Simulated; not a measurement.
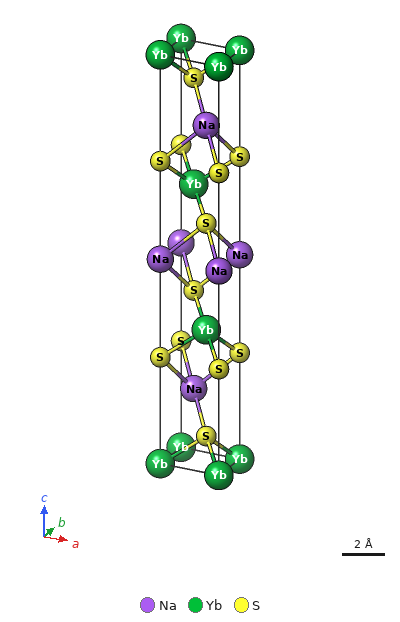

The structure as given in the input (ball-and-stick view of the cell 3 times as large as that of the calculation, set on its symmetry axes, seen slightly off an axis).

Single-point calculation, with input and output: NaYbS₂ (part 1 of 2)

System: NaYbS₂ (R-3m, 4 atoms in the cell).
Method: DFT, PBEsol, plane waves, PAW, Ueff = 7 eV on Yb f, spin-polarised.

The structure was built on a prototype by a generator; it need not be a known phase.

### Input file
```yaml
crystal:
  lattice:
    - [1.959820264653, 1.131502757361, 6.633921602565]
    - [-1.959820264653, 1.131502757361, 6.633921602565]
    - [-1.18664046835e-17, -2.263005514722, 6.633921602565]
  atoms:
    - { symbol: Na, position: [0.5, 0.5, 0.5] }
    - { symbol: Yb, position: [4.991423956708e-19, 4.991423956708e-19, 4.991423956708e-19], spin: 1.0 }
    - { symbol: S, position: [0.2600840202198, 0.2600840202198, 0.2600840202198] }
    - { symbol: S, position: [0.7399159797802, 0.7399159797802, 0.7399159797802] }
basis:
  ecutwfc: 420
  ecutrho_ratio: 4
kpoints:
  mp_grid: { grid: [8, 8, 8] }
hamiltonian:
  xc: pbesol
  hubbard: { sites: [{ species: Yb, l: f, u_eff: 7.0 }] }
scf:
  occupations: { method: methfessel_paxton, width: 0.005 }
  mixing: { preconditioner: kerker_dos }
  initial_density: { chi_scale: 0.0 }
output:
  forces: true
  stress: true
  write_density: true
  write_potential: true
  elf: true
  volumetric_format: npy
magnetization:
  spin_polarized: true
```

Machine: 4 threads of Intel Xeon @ 2.70GHz, 189 GiB of memory available, shared host.

Launch command:
```bash
dft run input.yaml --threads 4 --pin off --max-ram 9216MiB --backend cpu --events-out ev --progress --plain --runs-dir out
```

### What the program printed
```
basis.fft_grid_basis auto: the FFT boxes are laid along the combinations [[1, -1, 0], [0, 1, 0], [0, -1, 1]] of the cell's own vectors, 3.920, 7.009 and 3.920 Å long. The dense box has 27×48×27 points. Along the cell's own vectors, as sized, it would have 48×48×48, 3.16 times as many. Of the 12 symmetry operations that the crystal satisfies within crystal.symmetry.tolerance (time reversal apart; of a slab, those that keep its plane) the dense box along the cell's own vectors carries 12, and the one as laid loses 8 of those. basis.fft_grid_basis: typed keeps the cell's own vectors: state it where this run's energies or levels are differenced outside the engine with another run's, or held beside a run that keeps those vectors. Those combinations have planes normal to reciprocal vector 3, as the cell's own vectors have. Each planar average written beside output.write_density, output.write_potential has a row for each plane of the box: 27. The volumetric files lie along those combinations, not along the cell's own vectors: a cube or XSF file states them, and fields.json those of NumPy files.
Na: projections on atomic orbitals take those of the free atom [He] 2s2 2p6 3s1, of charge +0.00 (hamiltonian.pseudopotentials.projection_atoms); the dataset's partial waves leave at most 1.8e-8 of an orbital's norm unspanned inside its sphere
Yb: projections on atomic orbitals take those of the free atom [Kr 4d10] 4f14 5s2 5p6 5d0 6s2, of charge +0.00 (hamiltonian.pseudopotentials.projection_atoms); the dataset's partial waves leave at most 1.5e-4 of an orbital's norm unspanned inside its sphere
S: projections on atomic orbitals take those of the free atom [Ne] 3s2 3p4, of charge +0.00 (hamiltonian.pseudopotentials.projection_atoms); the dataset's partial waves leave at most 1.6e-7 of an orbital's norm unspanned inside its sphere
Engine: dft, x86_64-unknown-linux-gnu
Pseudopotentials: kind: paw
Pseudopotential: Na, paw, valence charge 9, recommended cutoff 420 eV (normal), Na.paw
Pseudopotential: Yb, paw, valence charge 24, recommended cutoff 420 eV (normal), Yb.paw
Pseudopotential: S, paw, valence charge 6, recommended cutoff 420 eV (normal), S.paw
Functional definition: PBEsol
  exchange = pbesol_x
  correlation = pbesol_c
Crystal: 4 atoms, lattice volume = 88.266 Å³
Basis set: ecut = 420 eV, 1745 PW (Γ), FFT grids on a1−a2, a2, −a2+a3, exchange–correlation on 54×96×54 points (8 copies of the dense FFT grid, shifted against one another)
Bands: 31, of which v1, the nominal top of the filled ones, is band 23 counted from 1 (22 counted from 0)
Symmetry: 12 space group operations
Space group: R-3m (ITA 166), of the structure as read, at distance tolerance 4.5e-5 Å
Magnetic group: BNS 166.97 (UNI 1327), of the structure as read, at distance tolerance 4.5e-5 Å
k-points: 65 of 512
Non-local potential: Na, projectors of the file, l = 0: 3, l = 1: 2, l = 2: 1
Non-local potential: Yb, projectors of the file, l = 0: 3, l = 1: 2, l = 2: 2, l = 3: 3
Non-local potential: S, projectors of the file, l = 0: 2, l = 1: 2, l = 2: 2
PAW form: soft (Blöchl's): semilocal exchange-correlation on the pseudo side does not see the compensation charge
PAW frozen core: Na, regenerated for the run's functional, and the local potential with it (the file was generated under x = pbe(κ = 0.804, μ = 0.2195149727645171), c = pbe(β = 0.06672455060314922))
PAW frozen core: Yb, regenerated for the run's functional, and the local potential with it (the file was generated under x = pbe(κ = 0.804, μ = 0.2195149727645171), c = pbe(β = 0.06672455060314922))
PAW frozen core: S, regenerated for the run's functional, and the local potential with it (the file was generated under x = pbe(κ = 0.804, μ = 0.2195149727645171), c = pbe(β = 0.06672455060314922))
PAW one-centre angular grid: Na, 110 points (default); XC on 64 Gauss nodes
PAW one-centre angular grid: Yb, 590 points (default); XC on 64 Gauss nodes
PAW one-centre angular grid: S, 110 points (default); XC on 64 Gauss nodes
Initial density: superposition of atomic densities (chi_scale 0, normalization cell)
Initial wavefunctions: pseudopotential atomic-orbital guess
Functional: x = pbesol(κ = 0.804, μ = 0.12345679012345678), c = pbesol(β = 0.046)
spin=Collinear: DOS-adaptive Kerker preconditioning applied to the charge; magnetization (m = ρ↑ − ρ↓) channel mixes plain (no charge-response kernel on spin).
SCF iter   1: F=—  HF=-16928.043940 eV  |F-HF|=—  |Δ(HF+E_count)|=         —  Δρ=3.97e-2 (↑3.89e-2 ↓3.97e-2)  dr2=6.71e0  dr2_m=3.85e-4  M=1.000 μB ∫|m|=1.000 μB  β_m=0.30  ethr=3.10e-3  ⟨swp⟩=5.5  Hψ=17826  notcnv=0
SCF iter   2: F=—  HF=-16927.273828 eV  |F-HF|=—  |Δ(HF+E_count)|=   7.70e-1  Δρ=1.19e-2 (↑1.19e-2 ↓9.15e-3)  dr2=3.90e-1  dr2_m=1.21e-2  M=0.969 μB ∫|m|=0.969 μB  β_m=0.31  ethr=3.10e-3  ⟨swp⟩=2.9  Hψ=9983  notcnv=0
SCF iter   3: F=—  HF=-16927.329300 eV  |F-HF|=—  |Δ(HF+E_count)|=   5.55e-2  Δρ=9.44e-3 (↑9.44e-3 ↓7.63e-3)  dr2=2.36e-1  dr2_m=1.41e-3  M=0.988 μB ∫|m|=0.988 μB  β_m=0.46  ethr=8.66e-4  ⟨swp⟩=2.2  Hψ=7935  notcnv=0
SCF iter   4: F=—  HF=-16927.528561 eV  |F-HF|=—  |Δ(HF+E_count)|=   1.99e-1  Δρ=6.34e-3 (↑2.53e-3 ↓6.34e-3)  dr2=4.26e-2  dr2_m=5.31e-3  M=1.000 μB ∫|m|=1.001 μB  β_m=0.73  ethr=5.25e-4  ⟨swp⟩=3.2  Hψ=7605  notcnv=0
SCF iter   5: F=—  HF=-16927.602868 eV  |F-HF|=—  |Δ(HF+E_count)|=   7.43e-2  Δρ=1.45e-3 (↑1.45e-3 ↓1.04e-3)  dr2=1.72e-2  dr2_m=4.89e-5  M=1.000 μB ∫|m|=1.001 μB  β_m=0.69  ethr=9.47e-5  ⟨swp⟩=4.0  Hψ=9913  notcnv=0
SCF iter   6: F=—  HF=-16927.599587 eV  |F-HF|=—  |Δ(HF+E_count)|=   3.28e-3  Δρ=8.46e-4 (↑7.70e-4 ↓8.46e-4)  dr2=8.35e-3  dr2_m=4.13e-6  M=1.000 μB ∫|m|=1.001 μB  β_m=0.55  ethr=3.82e-5  ⟨swp⟩=3.6  Hψ=8268  notcnv=0
SCF iter   7: F=—  HF=-16927.599058 eV  |F-HF|=—  |Δ(HF+E_count)|=   5.29e-4  Δρ=2.64e-4 (↑1.67e-4 ↓2.64e-4)  dr2=2.10e-4  dr2_m=4.14e-6  M=1.000 μB ∫|m|=1.000 μB  β_m=0.62  ethr=1.85e-5  ⟨swp⟩=3.1  Hψ=7301  notcnv=0
SCF iter   8: F=—  HF=-16927.601358 eV  |F-HF|=—  |Δ(HF+E_count)|=   2.30e-3  Δρ=7.94e-4 (↑3.77e-5 ↓7.94e-4)  dr2=6.27e-4  dr2_m=1.20e-4  M=1.000 μB ∫|m|=1.000 μB  β_m=0.62  ethr=4.67e-7  ⟨swp⟩=2.1  Hψ=6973  notcnv=0
SCF iter   9: F=—  HF=-16926.358347 eV  |F-HF|=—  |Δ(HF+E_count)|=         —  Δρ=1.01e-1 (↑5.70e-2 ↓1.01e-1)  dr2=2.18e0  dr2_m=5.01e0  M=-0.795 μB ∫|m|=0.795 μB  β_m=0.62  ethr=4.67e-7  ⟨swp⟩=2.0  Hψ=6176  notcnv=0
Mixer restart at iter 9: flushing history
SCF iter  10: F=—  HF=-16928.412359 eV  |F-HF|=—  |Δ(HF+E_count)|=    2.05e0  Δρ=1.94e-2 (↑1.94e-2 ↓1.57e-2)  dr2=3.88e-1  dr2_m=2.06e-1  M=-0.581 μB ∫|m|=0.581 μB  β_m=0.66  ethr=4.67e-7  ⟨swp⟩=9.6  Hψ=25233  notcnv=0  defer=1
SCF iter  11: F=—  HF=-16927.677491 eV  |F-HF|=—  |Δ(HF+E_count)|=   7.35e-1  Δρ=2.09e-2 (↑1.47e-2 ↓2.09e-2)  dr2=1.42e0  dr2_m=8.93e-3  M=-0.512 μB ∫|m|=0.517 μB  β_m=0.53  ethr=4.67e-7  ⟨swp⟩=6.0  Hψ=21711  notcnv=0
SCF iter  12: F=—  HF=-16927.269072 eV  |F-HF|=—  |Δ(HF+E_count)|=   4.08e-1  Δρ=1.17e-2 (↑1.17e-2 ↓2.65e-3)  dr2=1.26e-1  dr2_m=3.31e-2  M=-0.664 μB ∫|m|=0.669 μB  β_m=0.43  ethr=4.67e-7  ⟨swp⟩=6.7  Hψ=22266  notcnv=0
SCF iter  13: F=—  HF=-16927.231345 eV  |F-HF|=—  |Δ(HF+E_count)|=   3.77e-2  Δρ=2.44e-3 (↑2.44e-3 ↓1.83e-3)  dr2=1.96e-2  dr2_m=2.23e-4  M=-0.574 μB ∫|m|=0.581 μB  β_m=0.72  ethr=4.67e-7  ⟨swp⟩=4.7  Hψ=14146  notcnv=0
SCF iter  14: F=—  HF=-16927.223361 eV  |F-HF|=—  |Δ(HF+E_count)|=   7.98e-3  Δρ=3.33e-3 (↑3.33e-3 ↓7.76e-4)  dr2=7.88e-3  dr2_m=2.93e-3  M=-0.454 μB ∫|m|=0.462 μB  β_m=0.67  ethr=4.67e-7  ⟨swp⟩=5.0  Hψ=13843  notcnv=0
SCF iter  15: F=—  HF=-16927.223936 eV  |F-HF|=—  |Δ(HF+E_count)|=   5.75e-4  Δρ=3.87e-3 (↑3.87e-3 ↓1.63e-3)  dr2=6.04e-3  dr2_m=5.85e-3  M=-0.402 μB ∫|m|=0.410 μB  β_m=0.84  ethr=4.67e-7  ⟨swp⟩=3.2  Hψ=10031  notcnv=0
SCF iter  16: F=—  HF=-16927.222417 eV  |F-HF|=—  |Δ(HF+E_count)|=   1.52e-3  Δρ=6.75e-3 (↑6.75e-3 ↓4.90e-3)  dr2=3.73e-3  dr2_m=2.73e-2  M=-0.201 μB ∫|m|=0.214 μB  β_m=0.79  ethr=4.67e-7  ⟨swp⟩=3.2  Hψ=8202  notcnv=0  recentre
SCF iter  17: F=—  HF=-16927.222592 eV  |F-HF|=—  |Δ(HF+E_count)|=   1.74e-4  Δρ=6.00e-3 (↑6.00e-3 ↓3.99e-3)  dr2=4.64e-3  dr2_m=2.00e-2  M=-0.199 μB ∫|m|=0.210 μB  β_m=0.90  ethr=4.67e-7  ⟨swp⟩=2.6  Hψ=7451  notcnv=0
SCF iter  18: F=—  HF=-16927.223531 eV  |F-HF|=—  |Δ(HF+E_count)|=   9.39e-4  Δρ=4.62e-3 (↑4.62e-3 ↓2.64e-3)  dr2=4.39e-3  dr2_m=1.05e-2  M=-0.151 μB ∫|m|=0.159 μB  β_m=0.37  ethr=4.67e-7  ⟨swp⟩=2.1  Hψ=7426  notcnv=0
SCF iter  19: F=—  HF=-16927.223809 eV  |F-HF|=—  |Δ(HF+E_count)|=   2.77e-4  Δρ=2.75e-3 (↑2.75e-3 ↓1.99e-3)  dr2=6.93e-4  dr2_m=4.50e-3  M=-0.125 μB ∫|m|=0.131 μB  β_m=0.38  ethr=4.67e-7  ⟨swp⟩=3.9  Hψ=10305  notcnv=0
SCF iter  20: F=—  HF=-16927.224186 eV  |F-HF|=—  |Δ(HF+E_count)|=   3.77e-4  Δρ=4.06e-4 (↑4.06e-4 ↓3.48e-4)  dr2=3.36e-4  dr2_m=2.24e-5  M=-0.058 μB ∫|m|=0.059 μB  β_m=0.86  ethr=4.67e-7  ⟨swp⟩=3.1  Hψ=8549  notcnv=0
SCF iter  21: F=—  HF=-16927.222812 eV  |F-HF|=—  |Δ(HF+E_count)|=   1.37e-3  Δρ=1.65e-3 (↑5.39e-4 ↓1.65e-3)  dr2=4.02e-3  dr2_m=3.27e-4  M=-0.028 μB ∫|m|=0.029 μB  β_m=0.93  ethr=4.67e-7  ⟨swp⟩=2.1  Hψ=7278  notcnv=0  recentre
Initial density: handed on by an earlier stage of this run
spin=Collinear: DOS-adaptive Kerker preconditioning applied to the charge; magnetization (m = ρ↑ − ρ↓) channel mixes plain (no charge-response kernel on spin).
```

Time and hardware: the run behind this (4 atoms in its input) needed 52 s of wall time on 4 threads of Intel Xeon at 2.7 GHz. The machine was shared, so the time is rough. The program was a development build.
